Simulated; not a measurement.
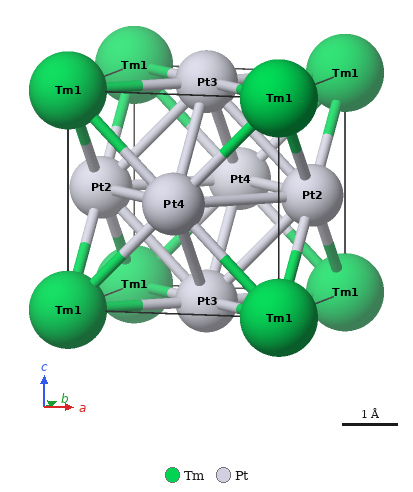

Figure 1. The input geometry (ball-and-stick view of the cell of the calculation, seen slightly off an axis; atoms are numbered from 1 in the order of the input). An atom can appear more than once, as a periodic image. Near neighbours in the periodic cell (some may lie outside the picture): Tm has 12 Pt at 2.86 Å; Pt has 8 Pt at 2.86 Å and 4 Tm at 2.86 Å.

Run report: TmPt$_{3}$, single-point calculation

System: TmPt$_{3}$ (Pm-3m, 4 atoms in the cell).
Method: DFT LDA+U, spin-orbit coupling, plane waves, PAW, Ueff = 5 eV on Tm f.

The run did not end well. It belongs to a series of runs on one base structure; here: spin-orbit coupling, moments along [1, 1, 0]. Figures and captions count atoms from 1; the log counts them from 0 in places.

Output
```
Warning: output.stress: scf.convergence.dr2_threshold = 1e-9 eV is looser than the 4e-10 eV advised for a printed stress (1e-10 eV for each atom of the cell: 4). What an SCF threshold leaves in a stress goes as its square root, and in the free energy as the threshold itself, and one threshold admits the most on a small cell: of the crystals measured, under no hybrid functional and no lock of the moments, on runs that ended without the residual-converged pass, on stresses that held no estimate of that error, the worst erred by over 100 MPa in a component at 1e-7 eV an atom and by under 5 at 1e-10. Set scf.convergence.dr2_threshold to 4e-10 eV or tighter. The threshold is an SCF's pass mark: one that does not reach it within its budget of iterations ends unconverged, or closes short of it on a stop that the run arms, and scf.convergence.dr2_threshold's page says what that costs each kind of run
Warning: checkpoint.read: spin treatment differs: saved collinear, current noncollinear; the saved charge density seeds this run and the saved magnetisation is not carried: the magnetisation starts from this deck's starting moments; the saved density holds an absolute magnetisation of 2.1e0 μB; saved orbitals, DFT+U occupations, PAW projector densities and the kinetic-energy density are not carried
Warning: checkpoint.read: this run does not keep the saved density whole: its symmetry group (4 unitary and 4 antiunitary operations, among those of the magnetic group BNS 65.486 as this input orients it) does not hold it: RMS lost 9.68e-3 e/Å³; density tolerance 1.0e-4; the SCF starts from the saved density, and no density that it builds holds that part; to read the state as it was made, give this input the starting moments and other settings that lowered the symmetry of the run that wrote it (that run's record.json, where it wrote one, keeps its input and symmetry notices), where this input takes them, or set crystal.symmetry.detect: false where this input takes that
Tm: projections on atomic orbitals take those of the free atom [Kr 4d10] 4f13 5s2 5p6 5d0 6s2, of charge +0.00 (hamiltonian.pseudopotentials.projection_atoms); the dataset's partial waves leave at most 2.3e-4 of an orbital's norm unspanned inside its sphere
Pt: projections on atomic orbitals take those of the free atom [Kr 4d10 4f14] 5s2 5p6 5d9 6s1, of charge +0.00 (hamiltonian.pseudopotentials.projection_atoms); the dataset's partial waves leave at most 4.2e-6 of an orbital's norm unspanned inside its sphere
Engine: dft, aarch64-unknown-linux-gnu
Pseudopotentials: kind: paw_fr
Pseudopotential: Tm, paw_fr, valence charge 23, recommended cutoff 420 eV (normal), Tm.paw#standard-fr
Pseudopotential: Pt, paw_fr, valence charge 18, recommended cutoff 420 eV (normal), Pt.paw#standard-fr
Functional definition: SPW92
  exchange = slater_x
  correlation = pw_c
Crystal: 4 atoms, lattice volume = 65.939 Å³
Basis set: ecut = 420 eV, 1309 PW (Γ)
Bands: 94, of which v1, the nominal top of the filled ones, is band 77 counted from 1 (76 counted from 0)
Symmetry: 4 space group operations + 4 with time reversal
Magnetic group: BNS 65.486 (UNI 584), of the structure as read, at distance tolerance 4.0e-5 Å
k-points: 105 of 512 (time reversal used)
Projection manifold: j_resolved (fully-relativistic pseudo-atomic orbitals)
Non-local potential: Tm, projectors of the file, l = 0: 3, l = 1: 4, l = 2: 4, l = 3: 6
Non-local potential: Pt, projectors of the file, l = 0: 3, l = 1: 4, l = 2: 4, l = 3: 2
PAW form: soft (Blöchl's): semilocal exchange-correlation on the pseudo side does not see the compensation charge
PAW frozen core: Tm, regenerated for the run's functional, and the local potential with it (the file was generated under x = pbe(κ = 0.804, μ = 0.2195149727645171), c = pbe(β = 0.06672455060314922))
PAW frozen core: Pt, regenerated for the run's functional, and the local potential with it (the file was generated under x = pbe(κ = 0.804, μ = 0.2195149727645171), c = pbe(β = 0.06672455060314922))
PAW one-centre angular grid: Tm, 590 points (default); XC on 64 Gauss nodes
PAW one-centre angular grid: Pt, 590 points (default); XC on 64 Gauss nodes
Initial density: the charge density (read from a saved state, or passed on in memory by this solve's first SCF, by the result behind which a high-spin start is tried, by an earlier step or by the calling program), spin-split by the starting moments, if any
Starting moments: Σ|m| = 2.13 μB on 1 of 4 sites
Initial wavefunctions: pseudopotential atomic-orbital guess
Functional: x = slater, c = lda
SCF iter   1: F=—  HF=-49541.583609 eV  |F-HF|=—  |Δ(HF+E_count)|=         —  Δρ=3.25e-1  dr2=5.53e1  dr2_m=6.30e0  ethr=3.10e-3  |M|=1.05e-1 ∫|m|=1.51e-1 μB  |m|>n=0.0e0 m-floor=0.0e0 τ_xc=7.1e-18  β_m=0.30  ⟨swp⟩=5.2  Hψ=47029  notcnv=0  defer=106
preconditioner: auto → Kerker (q_TF=auto, 2.800 Å⁻¹)  [metal: Δε(μ)=0.034 eV  Ē_g=10.969 eV  σ=0.050 eV  W_gap=0.37  n_scr=26 (ndim 8)  ℏωp=32.7 eV  f_vac=0.000  D(μ)=3.69/eV (n_scr^D=32)]
spin=Noncollinear: Kerker preconditioning applied to the charge; magnetization (m_x, m_y, m_z) channels mix plain (no charge-response kernel on spin).
SCF iter   2: F=—  HF=-49536.070140 eV  |F-HF|=—  |Δ(HF+E_count)|=    5.51e0  Δρ=2.68e-1  dr2=3.59e1  dr2_m=9.91e0  ethr=3.10e-3  |M|=2.74e0 ∫|m|=2.76e0 μB  |m|>n=0.0e0 m-floor=0.0e0 τ_xc=5.4e-18  β_m=1.00  ⟨swp⟩=5.5  Hψ=25016  notcnv=0  defer=1025
SCF iter   3: F=—  HF=-49531.566331 eV  |F-HF|=—  |Δ(HF+E_count)|=    4.50e0  Δρ=2.67e-1  dr2=3.46e1  dr2_m=2.15e1  ethr=3.10e-3  |M|=1.44e-1 ∫|m|=2.74e-1 μB  |m|>n=7.0e-4 m-floor=0.0e0 τ_xc=2.0e-16  β_m=0.30  ⟨swp⟩=4.6  Hψ=29867  notcnv=0  defer=806
SCF iter   4: F=—  HF=-49535.767290 eV  |F-HF|=—  |Δ(HF+E_count)|=    4.20e0  Δρ=2.68e-1  dr2=3.85e1  dr2_m=1.03e1  ethr=3.10e-3  |M|=8.10e-2 ∫|m|=1.65e-1 μB  |m|>n=3.7e-5 m-floor=0.0e0 τ_xc=6.9e-17  β_m=0.30  ⟨swp⟩=2.0  Hψ=18595  notcnv=0  defer=928
SCF iter   5: F=—  HF=-49536.432572 eV  |F-HF|=—  |Δ(HF+E_count)|=   6.65e-1  Δρ=2.62e-1  dr2=3.71e1  dr2_m=4.89e0  ethr=3.10e-3  |M|=5.90e-2 ∫|m|=1.15e-1 μB  |m|>n=0.0e0 m-floor=0.0e0 τ_xc=3.2e-17  β_m=0.30  ⟨swp⟩=2.0  Hψ=9942  notcnv=0  defer=937
SCF iter   6: F=—  HF=-49532.786028 eV  |F-HF|=—  |Δ(HF+E_count)|=    3.65e0  Δρ=2.69e-1  dr2=4.01e1  dr2_m=8.94e0  ethr=3.10e-3  |M|=2.55e0 ∫|m|=2.60e0 μB  |m|>n=3.7e-5 m-floor=0.0e0 τ_xc=2.0e-17  β_m=1.00  ⟨swp⟩=4.8  Hψ=19534  notcnv=0  defer=1021
SCF iter   7: F=—  HF=-49528.824841 eV  |F-HF|=—  |Δ(HF+E_count)|=    3.96e0  Δρ=2.26e-1  dr2=1.86e1  dr2_m=1.54e1  ethr=3.10e-3  |M|=3.91e-1 ∫|m|=4.95e-1 μB  |m|>n=7.0e-4 m-floor=0.0e0 τ_xc=2.5e-16  β_m=0.30  ⟨swp⟩=3.6  Hψ=21668  notcnv=0  defer=821
SCF iter   8: F=—  HF=-49534.806232 eV  |F-HF|=—  |Δ(HF+E_count)|=    5.98e0  Δρ=3.17e-1  dr2=5.41e1  dr2_m=2.58e0  ethr=3.10e-3  |M|=2.68e0 ∫|m|=2.78e0 μB  |m|>n=2.6e-4 m-floor=0.0e0 τ_xc=1.2e-16  β_m=1.00  ⟨swp⟩=5.3  Hψ=20226  notcnv=0  defer=952
SCF iter   9: F=—  HF=-49531.565060 eV  |F-HF|=—  |Δ(HF+E_count)|=    3.24e0  Δρ=2.20e-1  dr2=2.63e1  dr2_m=3.82e-2  ethr=3.10e-3  |M|=2.62e0 ∫|m|=2.72e0 μB  |m|>n=2.6e-4 m-floor=0.0e0 τ_xc=1.3e-16  β_m=0.30  ⟨swp⟩=3.9  Hψ=21063  notcnv=0  defer=859
SCF iter  10: F=—  HF=-49534.296775 eV  |F-HF|=—  |Δ(HF+E_count)|=    2.73e0  Δρ=2.36e-1  dr2=3.01e1  dr2_m=3.86e-2  ethr=3.10e-3  |M|=2.73e0 ∫|m|=2.82e0 μB  |m|>n=3.7e-5 m-floor=0.0e0 τ_xc=8.0e-17  β_m=1.00  ⟨swp⟩=2.2  Hψ=17796  notcnv=0  defer=772
SCF iter  11: F=—  HF=-49533.295709 eV  |F-HF|=—  |Δ(HF+E_count)|=    1.00e0  Δρ=1.87e-1  dr2=1.87e1  dr2_m=2.81e-2  ethr=3.10e-3  |M|=2.64e0 ∫|m|=2.73e0 μB  |m|>n=0.0e0 m-floor=0.0e0 τ_xc=4.1e-17  β_m=0.30  ⟨swp⟩=3.1  Hψ=17043  notcnv=0  defer=772
SCF iter  12: F=—  HF=-49533.915209 eV  |F-HF|=—  |Δ(HF+E_count)|=   6.19e-1  Δρ=2.06e-1  dr2=2.29e1  dr2_m=6.60e-3  ethr=3.10e-3  |M|=2.73e0 ∫|m|=2.81e0 μB  |m|>n=0.0e0 m-floor=0.0e0 τ_xc=2.3e-17  β_m=1.00  ⟨swp⟩=2.8  Hψ=14092  notcnv=0  defer=784
SCF iter  13: F=—  HF=-49540.481818 eV  |F-HF|=—  |Δ(HF+E_count)|=    6.57e0  Δρ=3.55e-1  dr2=7.13e1  dr2_m=2.50e1  ethr=3.10e-3  |M|=1.07e-1 ∫|m|=1.75e-1 μB  |m|>n=0.0e0 m-floor=0.0e0 τ_xc=1.1e-17  β_m=0.30  ⟨swp⟩=3.9  Hψ=22742  notcnv=0  defer=785
SCF iter  14: F=—  HF=-49533.160416 eV  |F-HF|=—  |Δ(HF+E_count)|=    7.32e0  Δρ=1.59e-1  dr2=1.40e1  dr2_m=1.04e0  ethr=3.10e-3  |M|=2.52e0 ∫|m|=2.56e0 μB  |m|>n=0.0e0 m-floor=0.0e0 τ_xc=6.2e-18  β_m=1.00  ⟨swp⟩=4.8  Hψ=21336  notcnv=0  defer=1088
SCF iter  15: F=—  HF=-49532.632878 eV  |F-HF|=—  |Δ(HF+E_count)|=   5.28e-1  Δρ=9.29e-2  dr2=7.13e-2  dr2_m=2.61e0  ethr=3.10e-3  |M|=1.62e0 ∫|m|=1.67e0 μB  |m|>n=0.0e0 m-floor=0.0e0 τ_xc=2.5e-17  β_m=0.30  ⟨swp⟩=3.4  Hψ=20112  notcnv=0  defer=770
SCF iter  16: F=—  HF=-49533.544841 eV  |F-HF|=—  |Δ(HF+E_count)|=   9.12e-1  Δρ=1.12e-1  dr2=3.65e0  dr2_m=3.79e0  ethr=9.26e-5  |M|=1.14e0 ∫|m|=1.21e0 μB  |m|>n=0.0e0 m-floor=0.0e0 τ_xc=1.2e-17  β_m=0.30  ⟨swp⟩=3.0  Hψ=23421  notcnv=0  defer=828
SCF iter  17: F=—  HF=-49533.906341 eV  |F-HF|=—  |Δ(HF+E_count)|=   3.61e-1  Δρ=8.08e-2  dr2=2.84e0  dr2_m=1.98e0  ethr=9.26e-5  |M|=1.10e0 ∫|m|=1.17e0 μB  |m|>n=0.0e0 m-floor=0.0e0 τ_xc=6.5e-18  β_m=0.30  ⟨swp⟩=3.0  Hψ=18432  notcnv=0  defer=851
SCF iter  18: F=—  HF=-49534.745719 eV  |F-HF|=—  |Δ(HF+E_count)|=   8.39e-1  Δρ=1.19e-1  dr2=7.60e0  dr2_m=1.94e0  ethr=9.26e-5  |M|=8.56e-1 ∫|m|=9.33e-1 μB  |m|>n=0.0e0 m-floor=0.0e0 τ_xc=2.8e-18  β_m=0.30  ⟨swp⟩=3.0  Hψ=19322  notcnv=0  defer=915
SCF iter  19: F=—  HF=-49535.522944 eV  |F-HF|=—  |Δ(HF+E_count)|=   7.77e-1  Δρ=1.27e-1  dr2=8.65e0  dr2_m=9.34e-1  ethr=9.26e-5  |M|=8.37e-1 ∫|m|=9.10e-1 μB  |m|>n=0.0e0 m-floor=0.0e0 τ_xc=1.3e-18  β_m=0.30  ⟨swp⟩=3.0  Hψ=17765  notcnv=0  defer=940
Mixer restart at iter 19: flushing history
spin-set hold released at iteration 19 (site moments' squared step at or under half its running peak, from the soft ceiling on): the magnetisation degrees of freedom join the quasi-Newton model from the next iteration; the mixer history was flushed
SCF iter  20: F=—  HF=-49534.376670 eV  |F-HF|=—  |Δ(HF+E_count)|=    1.15e0  Δρ=9.40e-2  dr2=4.22e0  dr2_m=7.76e-1  ethr=9.26e-5  |M|=1.70e0 ∫|m|=1.77e0 μB  |m|>n=0.0e0 m-floor=0.0e0 τ_xc=7.7e-19  β_m=0.22  ⟨swp⟩=6.0  Hψ=33163  notcnv=0  defer=959
SCF iter  21: F=—  HF=-49534.241127 eV  |F-HF|=—  |Δ(HF+E_count)|=   1.36e-1  Δρ=8.90e-2  dr2=4.52e0  dr2_m=6.61e-1  ethr=9.26e-5  |M|=8.35e-1 ∫|m|=9.14e-1 μB  |m|>n=0.0e0 m-floor=0.0e0 τ_xc=6.1e-19  β_m=0.16  ⟨swp⟩=5.3  Hψ=30239  notcnv=0  defer=934
SCF iter  22: F=—  HF=-49533.930265 eV  |F-HF|=—  |Δ(HF+E_count)|=   3.11e-1  Δρ=6.72e-2  dr2=2.72e0  dr2_m=4.14e-1  ethr=9.26e-5  |M|=8.60e-1 ∫|m|=9.36e-1 μB  |m|>n=0.0e0 m-floor=0.0e0 τ_xc=4.2e-19  β_m=0.21  ⟨swp⟩=3.0  Hψ=18941  notcnv=0  defer=981
SCF iter  23: F=—  HF=-49533.743733 eV  |F-HF|=—  |Δ(HF+E_count)|=   1.87e-1  Δρ=5.97e-2  dr2=1.67e0  dr2_m=3.32e-1  ethr=9.26e-5  |M|=1.40e0 ∫|m|=1.49e0 μB  |m|>n=0.0e0 m-floor=0.0e0 τ_xc=2.3e-19  β_m=0.20  ⟨swp⟩=3.6  Hψ=20142  notcnv=0  defer=908
SCF iter  24: F=—  HF=-49533.930890 eV  |F-HF|=—  |Δ(HF+E_count)|=   1.87e-1  Δρ=9.94e-2  dr2=4.96e0  dr2_m=8.16e-1  ethr=9.26e-5  |M|=1.56e0 ∫|m|=1.66e0 μB  |m|>n=0.0e0 m-floor=0.0e0 τ_xc=1.7e-19  β_m=0.03  ⟨swp⟩=3.1  Hψ=16165  notcnv=0  defer=854  recentre
SCF iter  25: F=—  HF=-49533.835050 eV  |F-HF|=—  |Δ(HF+E_count)|=   9.58e-2  Δρ=7.97e-2  dr2=3.13e0  dr2_m=5.31e-1  ethr=9.26e-5  |M|=1.47e0 ∫|m|=1.58e0 μB  |m|>n=0.0e0 m-floor=0.0e0 τ_xc=1.8e-19  β_m=0.14  ⟨swp⟩=3.0  Hψ=17041  notcnv=0  defer=917
SCF iter  26: F=—  HF=-49534.009014 eV  |F-HF|=—  |Δ(HF+E_count)|=   1.74e-1  Δρ=9.42e-2  dr2=4.52e0  dr2_m=7.63e-1  ethr=9.26e-5  |M|=1.58e0 ∫|m|=1.68e0 μB  |m|>n=0.0e0 m-floor=0.0e0 τ_xc=1.6e-19  β_m=0.12  ⟨swp⟩=2.8  Hψ=15265  notcnv=0  defer=898
SCF iter  27: F=—  HF=-49534.385570 eV  |F-HF|=—  |Δ(HF+E_count)|=   3.77e-1  Δρ=1.01e-1  dr2=5.33e0  dr2_m=8.09e-1  ethr=9.26e-5  |M|=1.68e0 ∫|m|=1.76e0 μB  |m|>n=0.0e0 m-floor=0.0e0 τ_xc=1.3e-19  β_m=0.15  ⟨swp⟩=3.1  Hψ=18498  notcnv=0  defer=902
SCF iter  28: F=—  HF=-49534.304650 eV  |F-HF|=—  |Δ(HF+E_count)|=   8.09e-2  Δρ=8.06e-2  dr2=3.39e0  dr2_m=5.18e-1  ethr=9.26e-5  |M|=1.63e0 ∫|m|=1.72e0 μB  |m|>n=0.0e0 m-floor=0.0e0 τ_xc=1.5e-19  β_m=0.33  ⟨swp⟩=3.1  Hψ=20071  notcnv=0  defer=1022
SCF iter  29: F=—  HF=-49534.265928 eV  |F-HF|=—  |Δ(HF+E_count)|=   3.87e-2  Δρ=6.13e-2  dr2=2.00e0  dr2_m=3.12e-1  ethr=9.26e-5  |M|=1.62e0 ∫|m|=1.71e0 μB  |m|>n=0.0e0 m-floor=0.0e0 τ_xc=1.7e-19  β_m=0.44  ⟨swp⟩=4.2  Hψ=20759  notcnv=0  defer=1007
```

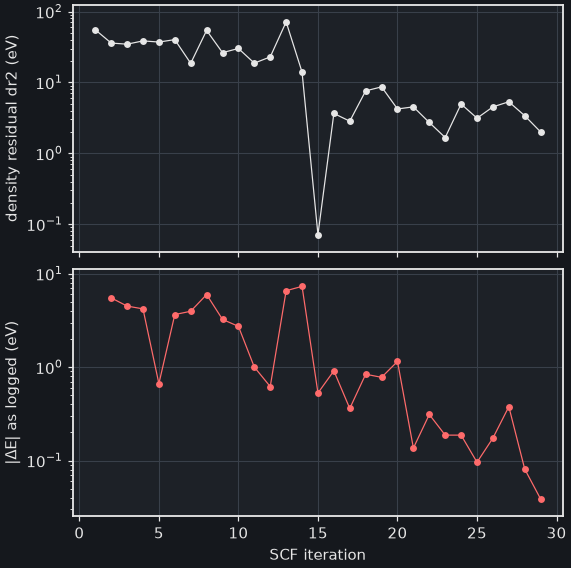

Figure 2. Convergence of the self-consistent field: density residual dr2 and size of the energy change against the SCF iteration. The run ended after 29 iterations.

```
Error: SIGTERM received: cancelled by the caller after 29 completed SCF iterations
```

This output came from the following input.

Input
```yaml
crystal:
  lattice:
    - [4.0399986929, 0.0, 0.0]
    - [0.0, 4.0399986929, 0.0]
    - [0.0, 0.0, 4.0399986929]
  atoms:
    - { symbol: Tm, position: [0.0, 0.0, 0.0], spin: 2.13, spin_axis: [1.0, 1.0, 0.0] }
    - { symbol: Pt, position: [0.0, 0.5, 0.5] }
    - { symbol: Pt, position: [0.5, 0.5, 0.0] }
    - { symbol: Pt, position: [0.5, 0.0, 0.5] }
basis:
  ecutwfc: 420
  ecutrho_ratio: 4
kpoints:
  mp_grid: { grid: [8, 8, 8] }
hamiltonian:
  xc: lda
  hubbard: { sites: [{ species: Tm, l: f, u_eff: 5.0 }] }
scf:
  occupations: { method: gaussian, width: 0.05 }
  lower_state_search: "off"
  convergence: { dr2_threshold: 1.0e-09 }
output:
  forces: true
  stress: true
  eigenvalues: true
  populations: true
  hubbard: { sites: [{ species: Tm, l: f }] }
magnetization:
  noncollinear: true
  spin_orbit: true
checkpoint:
  read: start.run
  write: ck
  compress: false
  write_wavefunctions: false
  write_every: 100000
```

Launched with:
```bash
dft run input.yaml --threads 4 --pin off --max-ram 9216MiB --backend cpu --events-out ev --progress --plain --runs-dir out
```

Outcome

| quantity | value |
| --- | --- |
| outcome | stopped at the time limit |
| space group (tolerance 0.01 Å) | Pm-3m (221) |
| hardware | 4 threads of Arm Neoverse V1, 24 GiB of memory available, shared host |
| wall time | 3.7 min (CPU time 15 min) |
| peak memory | 2 GiB |

The run was cut off by its time limit, so the output is incomplete. The program warns: the SCF threshold is looser than advised for the printed stress.
